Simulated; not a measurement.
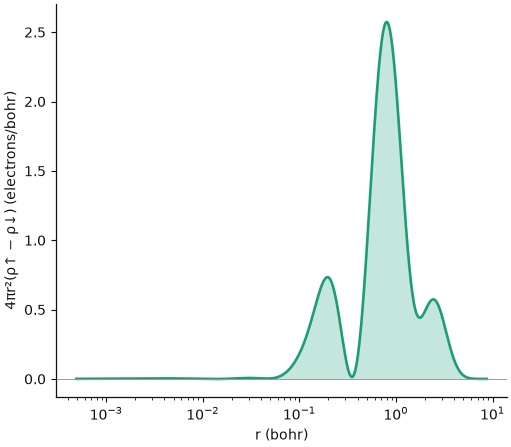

No³⁺ (Z = 102, 99 electrons) in the configuration [Rn] 5f12 7s1 (high spin). Level of theory: scalar-relativistic Kohn-Sham, AM05, spin-polarised, spherical densities, finite nucleus. Computed with the in-house radial solver.

The plot shows the radial spin density.

Q: Describe it and give its main numbers.

Answer: The curve integrates to 3 unpaired electrons, held by 5f (+2) and 7s (+1). Its largest value, 2.57 electrons/bohr, lies near r = 0.80 bohr. Regions of the opposite sign are negligible.

Timing: the run behind this took 0.48 s of wall time on one thread (processor not recorded).
